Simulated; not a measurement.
**Alloy of MgO and CdO (24 of 32 Mg sites exchanged), 64 atoms**

How does this alloy cell relax, and what gap do PBEsol, HSE06 and r²SCAN give?

All numbers are computed with an electronic-structure code (PAW, plane waves).

### Step 1. The starting cell

64 atoms (32 O, 24 Cd, 8 Mg); a = 9.143 Å, b = 9.143 Å, c = 9.143 Å, α = 90.00°, β = 90.00°, γ = 90.00°. All atoms were shaken off their sites by about 0.02 Å along each axis.

Steps to follow: (2) PBEsol cell relaxation at the single k point (¼, ¼, ¼), on 7 threads of Arm Neoverse-V2; (3) HSE06 single point at the Γ point alone, on 7 threads of Arm Neoverse-V2; (4) r²SCAN single point at the Γ point alone, on 7 threads of Arm Neoverse-V2.

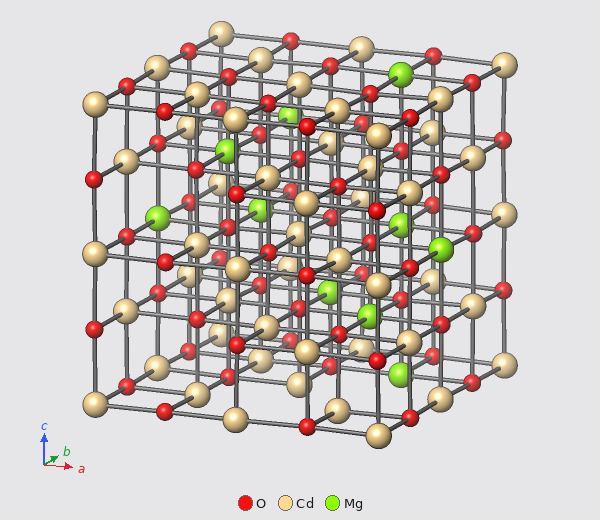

The starting cell, seen slightly off an axis (oxygen red, cadmium orange, magnesium green). Atoms on faces are repeated.

### Step 2. Relaxing cell and atoms with PBEsol

The input, in.yaml:

```yaml
crystal:
  lattice:
    - [9.143062, 0.000000, 0.000000]
    - [0.000000, 9.143062, 0.000000]
    - [0.000000, 0.000000, 9.143062]
  atoms:
    - { symbol: O, position: [0.247204, 0.000588, 0.000432] }
    - { symbol: O, position: [0.250349, 0.999238, 0.499327] }
    - { symbol: O, position: [0.251145, 0.498560, 0.999425] }
    - { symbol: O, position: [0.249848, 0.497525, 0.498217] }
    - { symbol: O, position: [0.751023, 0.999929, 0.003151] }
    - { symbol: O, position: [0.748897, 0.001414, 0.506484] }
    - { symbol: O, position: [0.750458, 0.501461, 0.994724] }
    - { symbol: O, position: [0.753445, 0.499463, 0.499713] }
    - { symbol: O, position: [0.002331, 0.250534, 0.999811] }
    - { symbol: O, position: [0.002398, 0.249155, 0.500082] }
    - { symbol: O, position: [0.997867, 0.752032, 0.998661] }
    - { symbol: O, position: [0.002387, 0.751448, 0.496593] }
    - { symbol: O, position: [0.500948, 0.250108, 0.995483] }
    - { symbol: O, position: [0.503017, 0.251096, 0.498955] }
    - { symbol: O, position: [0.498960, 0.750443, 0.002207] }
    - { symbol: O, position: [0.502826, 0.751543, 0.497521] }
    - { symbol: O, position: [0.998404, 0.999061, 0.249109] }
    - { symbol: O, position: [0.997971, 0.996258, 0.749627] }
    - { symbol: O, position: [0.000444, 0.503193, 0.251661] }
    - { symbol: O, position: [0.999444, 0.503133, 0.751110] }
    - { symbol: O, position: [0.503616, 0.998070, 0.250300] }
    - { symbol: O, position: [0.501248, 0.000035, 0.751747] }
    - { symbol: O, position: [0.500275, 0.500624, 0.253382] }
    - { symbol: O, position: [0.500882, 0.499967, 0.752504] }
    - { symbol: O, position: [0.250447, 0.250981, 0.250168] }
    - { symbol: O, position: [0.247282, 0.248095, 0.748854] }
    - { symbol: O, position: [0.250592, 0.751960, 0.245596] }
    - { symbol: O, position: [0.250487, 0.750537, 0.747345] }
    - { symbol: O, position: [0.751085, 0.252181, 0.252164] }
    - { symbol: O, position: [0.749662, 0.249289, 0.745776] }
    - { symbol: O, position: [0.749371, 0.748748, 0.250130] }
    - { symbol: O, position: [0.751434, 0.747178, 0.746964] }
    - { symbol: Cd, position: [0.001270, 0.002008, 0.998569] }
    - { symbol: Cd, position: [0.000894, 0.000844, 0.500650] }
    - { symbol: Cd, position: [0.997949, 0.499989, 0.002961] }
    - { symbol: Cd, position: [0.497263, 0.999872, 0.999633] }
    - { symbol: Cd, position: [0.503737, 0.002326, 0.502567] }
    - { symbol: Cd, position: [0.499030, 0.501701, 0.999002] }
    - { symbol: Cd, position: [0.499420, 0.496698, 0.502912] }
    - { symbol: Cd, position: [0.251419, 0.248839, 0.999197] }
    - { symbol: Cd, position: [0.251876, 0.246033, 0.498757] }
    - { symbol: Cd, position: [0.254127, 0.746860, 0.997836] }
    - { symbol: Cd, position: [0.745042, 0.252843, 0.996294] }
    - { symbol: Cd, position: [0.750728, 0.253531, 0.498765] }
    - { symbol: Cd, position: [0.247782, 0.993220, 0.246695] }
    - { symbol: Cd, position: [0.248202, 0.503433, 0.253421] }
    - { symbol: Cd, position: [0.749069, 0.002613, 0.251739] }
    - { symbol: Cd, position: [0.747975, 0.999928, 0.747941] }
    - { symbol: Cd, position: [0.752010, 0.499757, 0.748740] }
    - { symbol: Cd, position: [0.000472, 0.246626, 0.251809] }
    - { symbol: Cd, position: [0.999942, 0.251704, 0.749422] }
    - { symbol: Cd, position: [0.001601, 0.751416, 0.254838] }
    - { symbol: Cd, position: [0.001852, 0.748300, 0.749020] }
    - { symbol: Cd, position: [0.496536, 0.248818, 0.248886] }
    - { symbol: Cd, position: [0.499662, 0.250406, 0.748006] }
    - { symbol: Cd, position: [0.500414, 0.750658, 0.747525] }
    - { symbol: Mg, position: [0.998960, 0.503334, 0.500923] }
    - { symbol: Mg, position: [0.253036, 0.750031, 0.498520] }
    - { symbol: Mg, position: [0.746845, 0.752303, 0.998835] }
    - { symbol: Mg, position: [0.750159, 0.748195, 0.499051] }
    - { symbol: Mg, position: [0.248969, 0.995529, 0.751622] }
    - { symbol: Mg, position: [0.245582, 0.502552, 0.750638] }
    - { symbol: Mg, position: [0.748223, 0.502246, 0.252965] }
    - { symbol: Mg, position: [0.496991, 0.751094, 0.249148] }
  symmetry: { detect: false }
kpoints:
  mp_grid: { grid: [1, 1, 1], shift: [0.25, 0.25, 0.25] }
hamiltonian:
  xc: pbesol
scf:
  occupations: { method: fermi_dirac, width: 0.01 }
relax:
  f_tol: 0.03
  max_steps: 80
  escape_saddle: false
  adjacent_minimum: "off"
  cell: { fix: [shape] }
output:
  forces: true
  eigenvalues: true
  populations: true
```

Run with:

```bash
dft run in.yaml --threads 7 --pin off --max-ram 26600MiB --runs-dir r --events-out ev --progress --plain
```

Only the run's report was kept, not its log:

```csv
item,value
plane waves,15203
k points,1
bands,452
electrons,752
SCF iterations of the last step,6
free energy (eV),-229671.6204
E at zero smearing (eV),-229671.6204
Fermi energy (eV),12.414
largest force (eV/Å),0.012 on atom 12
pressure (GPa),0.00
```

Run time: 2.3 min. Hardware: 7 threads of Arm Neoverse-V2, shared host; peak memory 2.2 GiB.

The walk (solves on a freshly chosen basis count as rows, and their energies jump a little):

```csv
accepted step,energy change (eV),largest force component (eV/Å),SCF cycles,pressure (GPa)
1,0.000,1.315,8,4.42
2,-2.230,0.535,6,-1.56
3,-2.883,0.084,6,0.03
4,-2.889,0.023,6,0.01
5,-2.933,0.023,6,0.09
6,-2.933,0.012,7,-0.01
7,-2.933,0.012,6,0.00
```

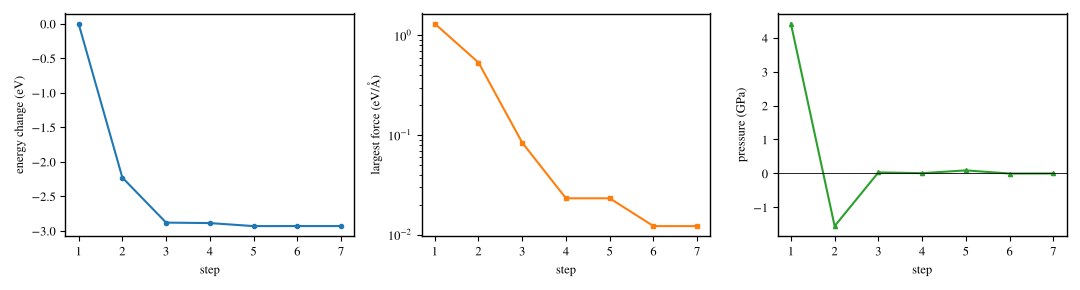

Energy, largest force component and pressure along the relaxation.

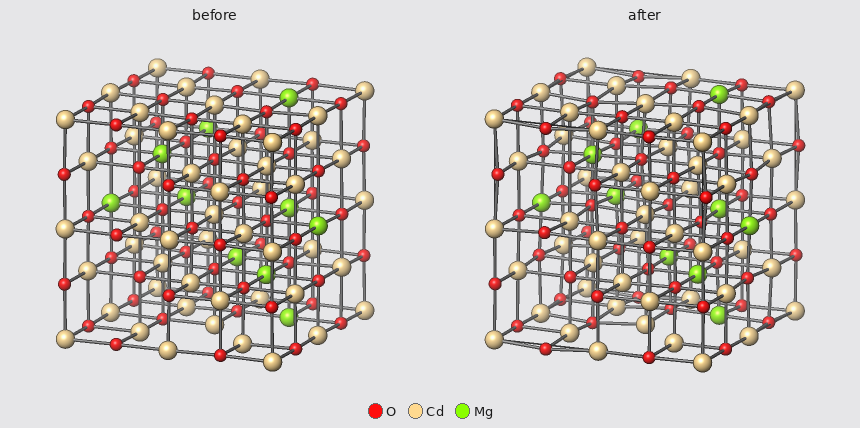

Before and after, at one scale.

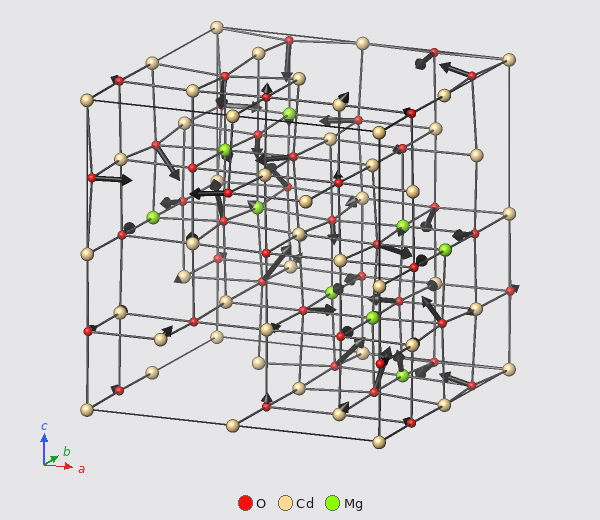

The relaxed cell; black arrows show the larger shifts of the atoms, drawn 7 times longer.

|  | before | after | change |
| --- | --- | --- | --- |
| a (Å) | 9.143 | 9.191 | +0.52 % |
| b (Å) | 9.143 | 9.191 | +0.52 % |
| c (Å) | 9.143 | 9.191 | +0.52 % |
| volume (Å³/atom) | 11.942 | 12.131 | +1.58 % |

Bond lengths by pair after relaxation (within a distance cut, which drops stretched bonds):

```csv
pair,count,mean (Å),spread (Å),least,most
Cd–O,144,2.333,0.063,2.251,2.519
Mg–O,48,2.202,0.070,2.114,2.451
```

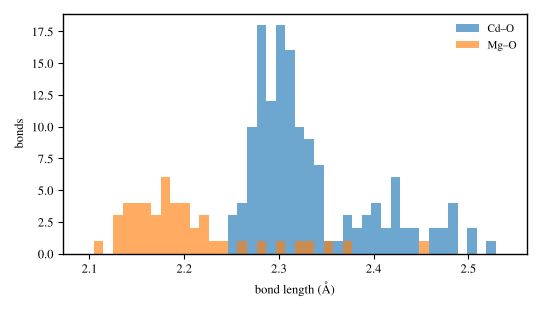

Spread of the bond lengths.

Top filled level 11.705 eV, lowest empty level 13.124 eV: 1.42 eV apart at the single k point (¼, ¼, ¼).

(Part 1 of 2 ends here.)
